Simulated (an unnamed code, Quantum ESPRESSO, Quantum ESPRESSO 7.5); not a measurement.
# 1T-PtSTe, 1 layer: biaxial strain by an ASE script

Wanted: deformation of the bands of 1T-PtSTe, 1 layer, driven from Python.

Method: plane-wave DFT, PBE, GBRV ultrasoft pseudopotentials (geometry by the unnamed code with PAW datasets; geometry under PBE), in Quantum ESPRESSO 7.5.

### 1. The structure

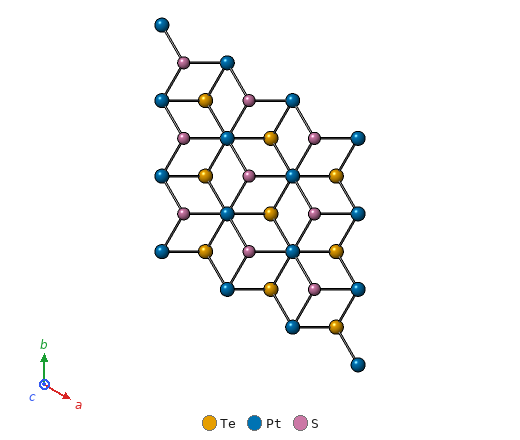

Start, viewed from above; tellurium orange, platinum blue, sulfur pink. 3×3×1 cells are drawn. Some periodic images of atoms are drawn too.

The cell holds 3 atoms: 1 Te, 1 Pt and 1 S. Its edges and angles: a = 3.795 Å, b = 3.795 Å, c = 17.338 Å, α = 90.0°, β = 90.0°, γ = 120.0°. It derives from PtSTe. Vacuum lies along c.

This sheet is a model structure: its symmetry is held, and its stability is not tested here.

### 2. Geometry from the unnamed code

A relaxation in the unnamed code fixes the structure of this slab for the runs on it.

The input, input.yaml:

```yaml
crystal:
  lattice:
    - [3.795, 0.0, 0.0]
    - [-1.8975, 3.2865664074, 0.0]
    - [0.0, 0.0, 17.3382765599]
  atoms:
    - { symbol: Te, position: [0.6666666667, 0.3333333333, 0.432568945] }
    - { symbol: Pt, position: [0.0, 0.0, 0.5158441981] }
    - { symbol: S, position: [0.3333333333, 0.6666666667, 0.567431055] }
kpoints:
  mp_grid: { grid: [12, 12, 1] }
hamiltonian:
  xc: pbe
scf:
  occupations: { method: fermi_dirac, width: 0.05 }
  convergence: { dr2_threshold: 1.0e-08 }
efield:
  axis: 3
  dipole_correction: true
  ramp_position: 0.97
  ramp_width: 0.04
relax:
  f_tol: 0.01
  cell: { fix: [c, alpha, beta] }
output:
  write_potential: true
  write_density: true
  volumetric_format: npy
```

The run is started by

```sh
> dft run input.yaml --threads 2 --pin off --max-ram 4096MiB --backend cpu --events-out ev --progress --plain --runs-dir out
```

Numbers of over 12 decimals in the logs are rounded to 6 here.

The log of the run:

```text
Warning: relax.cell: scf.convergence.dr2_threshold = 1e-8 eV is looser than the 3e-10 eV advised for a relaxation that steers and ends on the stress (1e-10 eV for each atom of the cell: 3). What an SCF threshold leaves in a stress goes as its square root, and in the free energy as the threshold itself, and one threshold admits the most on a small cell: [figures from the program's tests cut] Set scf.convergence.dr2_threshold to 3e-10 eV or tighter. The threshold is an SCF's pass mark: one that does not reach it within its budget of iterations ends unconverged, or closes short of it on a stop that the run arms, and scf.convergence.dr2_threshold's page says what that costs each kind of run
Engine: dft, aarch64-unknown-linux-gnu
Pseudopotentials: kind: paw
Pseudopotential: Te, paw, valence charge 16, recommended cutoff 420 eV (normal), Te.paw
Pseudopotential: Pt, paw, valence charge 18, recommended cutoff 420 eV (normal), Pt.paw
Pseudopotential: S, paw, valence charge 6, recommended cutoff 420 eV (normal), S.paw
Functional definition: PBE
  parameter kappa = 0.804
  parameter beta = 0.066725
  exchange = pbe_x(kappa = kappa, mu = beta*pi^2/3)
  correlation = pbe_c(beta = beta)
Crystal: 3 atoms, lattice volume = 216.252 Å³
Basis set: ecut = 420 eV, 4197 PW (Γ), exchange–correlation on 54×54×240 points (8 copies of the dense FFT grid, shifted against one another)
Bands: 24, of which v1, the nominal top of the filled ones, is band 20 counted from 1 (19 counted from 0)
Symmetry: 6 space group operations
Space group: P3m1 (ITA 156), of the structure as read, at distance tolerance 6.0e-5 Å
k-points: 19 of 144 (time reversal used)
Non-local potential: Te, projectors of the file, l = 0: 2, l = 1: 2, l = 2: 2, l = 3: 2
Non-local potential: Pt, projectors of the file, l = 0: 3, l = 1: 2, l = 2: 2, l = 3: 1
Non-local potential: S, projectors of the file, l = 0: 2, l = 1: 2, l = 2: 2
PAW form: soft (Blöchl's): semilocal exchange-correlation on the pseudo side does not see the compensation charge
PAW one-centre angular grid: Te, 590 points (default); XC on 64 Gauss nodes
PAW one-centre angular grid: Pt, 590 points (default); XC on 64 Gauss nodes
PAW one-centre angular grid: S, 110 points (default); XC on 64 Gauss nodes
Initial density: superposition of atomic densities (neutral atoms: chi_scale 0, normalization atom), corrected by the library's trained network
Initial wavefunctions: pseudopotential atomic-orbital guess
Functional: x = pbe(κ = 0.804, μ = 0.219515), c = pbe(β = 0.066725)
SCF iter   1: F=—  HF=-20405.455787 eV  |F-HF|=—  |Δ(HF+E_count)|=         —  Δρ=2.40e-3  dr2=1.79e-2  ethr=1.77e-3  p=-0.101 e·Å  D=-8.47e-2 V/Å  ΔV_dip=1.47 eV  dr2_dipole=1.42e-3  V_vac-E_F(+/−)=5.65/4.18 eV  ⟨swp⟩=9.3  Hψ=2618  notcnv=0
efield: sawtooth ramp at fractional position 0.9700 (set: `efield.ramp_position`, or a place that a band, a saddle search or an elastic batch's reference lends), width 0.0400; the density the first Hamiltonian is built on has a dipole p = -0.101 e·Å; the dipole correction subtracts the counter field D = -8.47e-2 V/Å, which shifts the + side's vacuum level by +1.47 eV against the − side's; the planar-averaged density in the ramp window peaks in size at 3.1e-5 e/Å³
preconditioner: auto → LDOS  [insulator: Δε(μ)=0.306 eV  Ē_g=8.688 eV  σ=0.050 eV  W_gap=0.86  n_scr=40 (ndim 8)  ℏωp=11.8 eV  f_vac=0.663  D(μ)=0.16/eV (n_scr^D=2)  ε∞_Penn≈2.9  β→1.0]
SCF iter   2: F=—  HF=-20405.458573 eV  |F-HF|=—  |Δ(HF+E_count)|=   2.79e-3  Δρ=1.77e-3  dr2=2.53e-2  ethr=4.47e-5  p=-0.116 e·Å  D=-9.67e-2 V/Å  ΔV_dip=1.68 eV  dr2_dipole=4.44e-3  V_vac-E_F(+/−)=5.66/3.99 eV  ⟨swp⟩=4.1  Hψ=1354  notcnv=0
SCF iter   3: F=—  HF=-20405.454679 eV  |F-HF|=—  |Δ(HF+E_count)|=   3.89e-3  Δρ=7.64e-4  dr2=8.86e-3  ethr=4.47e-5  p=-0.100 e·Å  D=-8.36e-2 V/Å  ΔV_dip=1.45 eV  dr2_dipole=2.19e-3  V_vac-E_F(+/−)=5.62/4.17 eV  ⟨swp⟩=2.6  Hψ=853  notcnv=0
SCF iter   4: F=—  HF=-20405.453676 eV  |F-HF|=—  |Δ(HF+E_count)|=   1.00e-3  Δρ=3.20e-4  dr2=5.26e-4  ethr=2.22e-5  p=-0.105 e·Å  D=-8.78e-2 V/Å  ΔV_dip=1.52 eV  dr2_dipole=5.02e-5  V_vac-E_F(+/−)=5.64/4.12 eV  ⟨swp⟩=1.3  Hψ=478  notcnv=0
SCF iter   5: F=—  HF=-20405.453551 eV  |F-HF|=—  |Δ(HF+E_count)|=   1.24e-4  Δρ=6.68e-5  dr2=2.33e-5  ethr=1.32e-6  p=-0.106 e·Å  D=-8.85e-2 V/Å  ΔV_dip=1.54 eV  dr2_dipole=4.17e-6  V_vac-E_F(+/−)=5.64/4.11 eV  ⟨swp⟩=2.0  Hψ=729  notcnv=0
SCF iter   6: F=—  HF=-20405.453542 eV  |F-HF|=—  |Δ(HF+E_count)|=   9.22e-6  Δρ=2.22e-5  dr2=1.80e-6  ethr=5.83e-8  p=-0.106 e·Å  D=-8.88e-2 V/Å  ΔV_dip=1.54 eV  dr2_dipole=9.99e-9  V_vac-E_F(+/−)=5.64/4.10 eV  ⟨swp⟩=2.0  Hψ=762  notcnv=0
SCF iter   7: F=—  HF=-20405.453588 eV  |F-HF|=—  |Δ(HF+E_count)|=   4.62e-5  Δρ=6.46e-6  dr2=1.55e-7  ethr=4.51e-9  p=-0.106 e·Å  D=-8.88e-2 V/Å  ΔV_dip=1.54 eV  dr2_dipole=2.55e-10  V_vac-E_F(+/−)=5.64/4.10 eV  ⟨swp⟩=2.2  Hψ=655  notcnv=0
SCF iter   8: F=-20405.453588 eV  HF=-20405.453588 eV  |F-HF|=1.11e-8  |Δ(HF+E_count)|=   1.19e-9  Δρ=2.07e-6  dr2=5.23e-9  ethr=2.50e-11  p=-0.106 e·Å  D=-8.88e-2 V/Å  ΔV_dip=1.54 eV  dr2_dipole=1.27e-10  V_vac-E_F(+/−)=5.64/4.10 eV  ⟨swp⟩=8.2  Hψ=3550  notcnv=0
SCF 1 converged in 8 iterations: F = -20405.453588 eV  dr2 = 5.23e-9
  greatest PAW one-centre occupation: 1.000 electrons in one spin orbital (limit 2), on the Pt atom at site 1 (counted from 0), in its partial waves of l = 0
relax step   1: F+E_penalty+E_count = -20405.45358835 eV  Δ(F+E_penalty+E_count) = +0.000e0 eV  max|allowed force component| = 2.691e0 eV/Å  Δτ_max = 0.0000 Å  P = +2.866 GPa  Ω = 216.252 Å³  fix = [c, alpha, beta]  reactions: c +2.418 GPa  (8 SCF iters, accepted)
Crystal: 3 atoms, lattice volume = 218.092 Å³
Basis set: ecut = 420 eV, 4269 PW (Γ), exchange–correlation on 54×54×240 points (8 copies of the dense FFT grid, shifted against one another)
Initial density: handed on by an earlier stage of this run
Initial wavefunctions: those handed on with the density
iter 1 solved again at ethr=2.10e-4 eV; its pass at ethr=3.10e-3 eV (dr2=8.41e-2 eV) is discarded
SCF iter   1: F=—  HF=-20405.868505 eV  |F-HF|=—  |Δ(HF+E_count)|=         —  Δρ=9.80e-3  dr2=8.41e-2  ethr=2.10e-4  p=-0.107 e·Å  D=-8.88e-2 V/Å  ΔV_dip=1.54 eV  dr2_dipole=2.89e-3  V_vac-E_F(+/−)=5.83/4.29 eV  ⟨swp⟩=1.2  Hψ=2940  notcnv=0
[...]
SCF iter   7: F=—  HF=-20405.861438 eV  |F-HF|=—  |Δ(HF+E_count)|=   3.20e-8  Δρ=4.95e-6  dr2=7.25e-8  ethr=1.65e-9  p=-0.105 e·Å  D=-8.73e-2 V/Å  ΔV_dip=1.51 eV  dr2_dipole=6.20e-10  V_vac-E_F(+/−)=5.79/4.28 eV  ⟨swp⟩=2.1  Hψ=648  notcnv=0
SCF iter   8: F=-20405.861438 eV  HF=-20405.861438 eV  |F-HF|=2.55e-9  |Δ(HF+E_count)|=   4.90e-8  Δρ=1.28e-6  dr2=5.37e-9  ethr=2.50e-11  p=-0.105 e·Å  D=-8.72e-2 V/Å  ΔV_dip=1.51 eV  dr2_dipole=3.05e-10  V_vac-E_F(+/−)=5.79/4.28 eV  ⟨swp⟩=8.1  Hψ=3225  notcnv=0
SCF 3 converged in 8 iterations: F = -20405.861438 eV  dr2 = 5.37e-9
relax step   3: F+E_penalty+E_count = -20405.86143782 eV  Δ(F+E_penalty+E_count) = -8.574e-3 eV  max|allowed force component| = 6.195e-2 eV/Å  Δτ_max = 0.0248 Å  P = +0.046 GPa  Ω = 217.951 Å³  energy of the carried Pulay correction = -1.224e-4 eV  fix = [c, alpha, beta]  reactions: c +0.039 GPa  (8 SCF iters, accepted)
[...]
relax step   4: F+E_penalty+E_count = -20405.86158249 eV  Δ(F+E_penalty+E_count) = -1.447e-4 eV  max|allowed force component| = 2.869e-3 eV/Å  Δτ_max = 0.0028 Å  P = -0.001 GPa  Ω = 218.053 Å³  energy of the carried Pulay correction = -1.297e-4 eV  fix = [c, alpha, beta]  reactions: c +0.000 GPa  (7 SCF iters, accepted)
Initial wavefunctions: pseudopotential atomic-orbital guess (no wavefunctions were taken with the density)
iter 1 solved again at ethr=1.33e-6 eV; its pass at ethr=3.10e-3 eV (dr2=5.32e-4 eV) is discarded
SCF iter   1: F=—  HF=-20405.860752 eV  |F-HF|=—  |Δ(HF+E_count)|=         —  Δρ=6.37e-5  dr2=2.16e-7  ethr=1.33e-6  p=-0.105 e·Å  D=-8.74e-2 V/Å  ΔV_dip=1.51 eV  dr2_dipole=1.54e-10  V_vac-E_F(+/−)=5.79/4.28 eV  ⟨swp⟩=3.5  Hψ=3679  notcnv=0
efield: sawtooth ramp at fractional position 0.9700 (set: `efield.ramp_position`, or a place that a band, a saddle search or an elastic batch's reference lends), width 0.0400; the density the first Hamiltonian is built on has a dipole p = -0.105 e·Å; the dipole correction subtracts the counter field D = -8.74e-2 V/Å, which shifts the + side's vacuum level by +1.51 eV against the − side's; the planar-averaged density in the ramp window peaks in size at 3.5e-6 e/Å³
eigensolver tolerance schedule: the retry pair's looser diagonalisation over-reported the residual by 2458.56 of it (diagonalisation noise at an unbounded share of the residual, at the tolerance the schedule requests for it); recorded, not acted on — ethr = c·dr2/N_el stays at c = 1.0e-1
preconditioner: auto → Resta (q_TF=auto, 2.057 Å⁻¹)  ε∞=3.1  [insulator: Δε(μ)=0.910 eV  Ē_g=8.206 eV  σ=0.050 eV  W_gap=1.00  n_scr=40 (ndim 8)  ℏωp=11.8 eV  f_vac=0.650  D(μ)=0.00/eV (n_scr^D=0)  ε∞_Penn≈3.1  vacuum switching on, ρ_ref=4.9e-3 e/Å³]
SCF iter   2: F=—  HF=-20405.861367 eV  |F-HF|=—  |Δ(HF+E_count)|=   6.15e-4  Δρ=3.18e-5  dr2=6.18e-8  ethr=5.41e-10  p=-0.105 e·Å  D=-8.74e-2 V/Å  ΔV_dip=1.51 eV  dr2_dipole=2.42e-10  V_vac-E_F(+/−)=5.79/4.28 eV  ⟨swp⟩=4.4  Hψ=1357  notcnv=0
SCF iter   3: F=—  HF=-20405.861692 eV  |F-HF|=—  |Δ(HF+E_count)|=   3.25e-4  Δρ=5.14e-6  dr2=5.59e-8  ethr=1.54e-10  p=-0.105 e·Å  D=-8.74e-2 V/Å  ΔV_dip=1.51 eV  dr2_dipole=8.64e-9  V_vac-E_F(+/−)=5.79/4.28 eV  ⟨swp⟩=3.3  Hψ=839  notcnv=0
SCF iter   4: F=—  HF=-20405.861705 eV  |F-HF|=—  |Δ(HF+E_count)|=   1.30e-5  Δρ=1.71e-6  dr2=1.18e-8  ethr=1.40e-10  p=-0.105 e·Å  D=-8.74e-2 V/Å  ΔV_dip=1.51 eV  dr2_dipole=2.22e-9  V_vac-E_F(+/−)=5.79/4.28 eV  ⟨swp⟩=2.4  Hψ=602  notcnv=0
SCF iter   5: F=-20405.861708 eV  HF=-20405.861707 eV  |F-HF|=7.70e-7  |Δ(HF+E_count)|=   2.44e-6  Δρ=6.40e-7  dr2=1.28e-9  ethr=2.50e-11  p=-0.105 e·Å  D=-8.74e-2 V/Å  ΔV_dip=1.51 eV  dr2_dipole=8.18e-11  V_vac-E_F(+/−)=5.79/4.28 eV  ⟨swp⟩=14.0  Hψ=3242  notcnv=0
SCF 5 converged in 5 iterations: F = -20405.861708 eV  dr2 = 1.28e-9
relax step   5: F+E_penalty+E_count = -20405.86170803 eV  Δ(F+E_penalty+E_count) = -1.255e-4 eV  max|allowed force component| = 2.853e-3 eV/Å  Δτ_max = 0.0000 Å  P = -0.002 GPa  Ω = 218.053 Å³  fix = [c, alpha, beta]  reactions: c -0.001 GPa  stress off target by 2.01e-3 GPa on what of the cell is left free  SCF on the basis re-selected at this cell (its energy is not comparable with the rows above)  (5 SCF iters)
basis re-selected at this cell: Δ(F+E_penalty+E_count) = -1.255e-4 eV, ΔP = -0.001 GPa vs the last step (what re-selecting the basis moved, of the pressure what is left beyond the Pulay correction that the steps carried, after the strain that the cell walked since its last selection, with what the two solves' SCF thresholds leave and, on support functions, any second-order correction that the steps lacked; it is no m [...]
WARN: The input density's exchange-correlation potential varies sharply where the density is thin. Do not read a vacuum level from v_tot or v_xc, or from such a field of the output density. On a cell that repeats whose density bears no net charge and no dipole along the vacuum's axis use v_es (v_loc + v_h of the components); under efield.dipole_correction with no amplitude use v_es + v_field, which holds any external [...]
SCF converged after 5 iterations
Free energy (F): -20405.861708 eV
Harris-Foulkes:  -20405.861707 eV  (|F-HF|=7.70e-7)
Internal energy: -20405.861691 eV  (E = F + TS)
E sigma→0 (E₀):  -20405.861700 eV
Entropy (-TS):   -0.000017 eV (-0.006 meV/atom)
Fermi energy:    0.100900 eV
Dipole field:    D = -0.087371 V/Å  (p = -0.105285 e·Å, saw-weighted, corrected)
Work function:   Φ+ = 5.7926 eV   Φ− = 4.2778 eV
Levels:          The Fermi level and band energies are counted from a zero that moves with the ramp; work functions are not
--- Per-component energies (eV) ---
  E_band       = -999.637586
  E_kinetic    = 923.036361
  E_local      = -24022.953489  (includes V_loc(G=0)·N_el)
  E_nonlocal   = -82.972913
  E_hartree    = 11675.195567
  E_xc         = -482.394162
  E_vxc        = -493.325557  (∫ρ·V_xc dr)
  E_paw        = -14716.594828  (= ΣΔE_a)
  E_vpaw       = -673.659009  (= ΣTr[D̂ρ^β])
  E_aug_tail   = 0.000023  (compensation charges beyond the density's cutoff)
  E_efield     = 0.004599  (sawtooth field / dipole correction)
  E_vefield    = -0.159958  (∫n·V_field dr)
  E_ewald      = 6300.817150
  E_smearing   = -0.000017  (= −TS)
  E_closure    = -0.000000  (closes the sum)
  Σ components = -20405.861708   (vs F -20405.861708, Δ=0.00e0)
--- Forces (eV/Å), atoms counted from 1 ---
  atom   1  Te    -0.00000000    -0.00000000     0.00207090
  atom   2  Pt     0.00000000     0.00000000    -0.00285240
  atom   3  S      0.00000000     0.00000000     0.00078275
  max |Σ_I F_I| component: 1.25e-6 eV/Å
--- Stress (GPa, compression-positive) ---
       -0.002010       0.000000      -0.000000
        0.000000      -0.002010       0.000000
        0.000000       0.000000      -0.001464
  P = ⅓ Tr σ = -0.0018 GPa (-0.018 kbar)
--- Band table (eV; the first three rows and the last of 19) ---
  k-point 0: bands = [... 16 lower, -2.0540, -0.8377, -0.4868, -0.4868, 2.4313, 2.4313, 3.5078, 4.6423]
  k-point 1: bands = [... 16 lower, -2.1550, -0.9383, -0.5054, -0.4698, 1.9250, 2.3051, 3.6896, 4.8771]
  k-point 2: bands = [... 16 lower, -2.4809, -1.0676, -0.6269, -0.4161, 1.0676, 2.0781, 4.0981, 5.1517]
  k-point 18: bands = [... 16 lower, -3.4026, -2.4360, -1.8274, -1.4068, 0.5092, 1.6949, 4.7460, 6.5607]
--- Relaxed structure (4 steps of the walk, 4 accepted, 1 SCFs on fresh bases) ---
  F+E_penalty+E_count = -20405.86170803 eV   max|allowed force component| = 2.853e-3 eV/Å   (the final SCF, on the basis selected at the relaxed cell)
  cell:  # Å, volume = 218.0531 Å³
    - [3.810771, 5.836490116579927e-19, 0]
    - [-1.905386, 3.300225, 0]
    - [0, 0, 17.3382765599]
  atoms:
    - { symbol: Te, position: [0.666667, 0.333333, 0.427260] }
    - { symbol: Pt, position: [-4.893382677651035e-18, 0, 0.510056] }
    - { symbol: S, position: [0.333333, 0.666667, 0.578528] }
```

Elapsed: 19 s, on 2 threads of Arm Neoverse V2, shared host; peak memory 0.48 GiB; 37 s of CPU time.

The steps of the relaxation:

```
step  energy less that of the first step (eV)  largest force component (eV/Å)  pressure (GPa)  volume (Å³)
   1                                   0.0000                          2.6912            2.87       216.25
   2                                  -0.3993                          0.4458           -0.32       218.09
   3                                  -0.4078                          0.0620            0.05       217.95
   4                                  -0.4080                          0.0029            0.00       218.05
  5*                                  -0.4081                          0.0029            0.00       218.05
```

Relaxation steps marked * repeat the geometry before them on a plane-wave basis chosen anew for their cell, so energy and pressure can jump there.

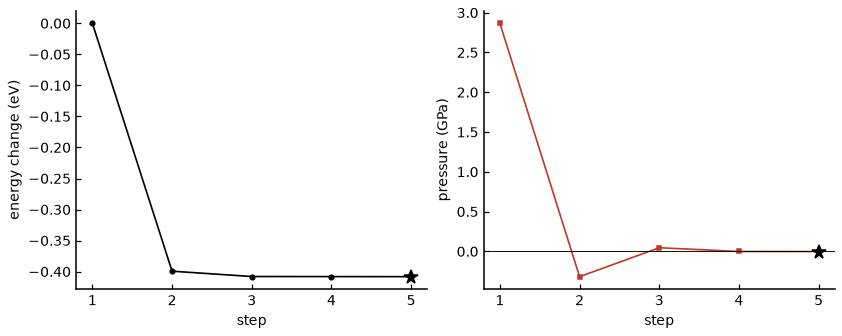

Energy and pressure along the relaxation. Stars mark steps on a basis chosen anew.

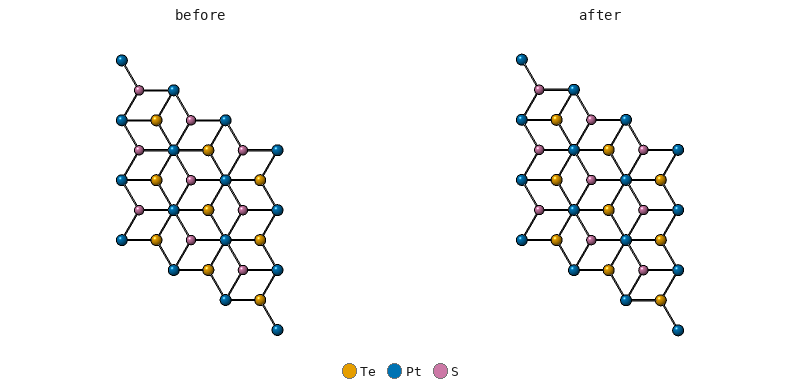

The structure before and after the relaxation, drawn at the same scale.

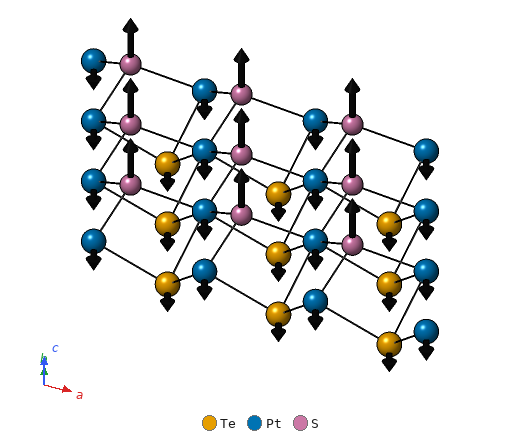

Displacements in the relaxation, exaggerated, measured against the changing cell; the longest in the cell stands for 0.19 Å. 3×3×1 cells are drawn. Some periodic images of atoms are drawn too.

| cell as run | before | after | change |
| --- | --- | --- | --- |
| a (Å) | 3.795 | 3.811 | +0.4 % |
| b (Å) | 3.795 | 3.811 | +0.4 % |

The atoms that moved most (Å, along periodic axes as changes of fractional coordinates times the final cell, across vacuum about the mean position):

```
atom     dx     dy      dz  length
  S3  0.000  0.000   0.192   0.192
 Pt2  0.000  0.000  -0.100   0.100
 Te1  0.000  0.000  -0.092   0.092
```

The relaxed structure:

```xyz
3
Lattice="3.8108 0.0000 0.0000 -1.9054 3.3002 0.0000 0.0000 0.0000 17.3383" Properties=species:S:1:pos:R:3
Te    1.9054    1.1001    7.4080
Pt    0.0000    0.0000    8.8435
S     0.0000    2.2001   10.0307
```

Read from the output:

- free energy: -20405.8617 eV
- Fermi energy: 0.1009 eV
- gap by band count: 0.9100 eV
- symmetry operations: 6
- dipole along the normal: -0.1053 e·Å
- vacuum level at the upper face over a Fermi level inside the gap: 5.793 eV
- vacuum level at the lower face over a Fermi level inside the gap: 4.278 eV

(Continued in part 2 of 2.)

[Logs are printed without paths, hosts, clocks, repeated set-up lines and the standing remarks that a program may print on its own settings, such as how far it seeks lower states.]

[Hosts, paths, dates, database ids (printed as entryN), source tags and the programs' standing remarks are cut or masked in the printed files.]

[Maps of the electrostatic potential energy from the unnamed code leave out the sawtooth potential of an applied field or a dipole correction, so their vacuum need not be flat; planar profiles and work functions include it.]
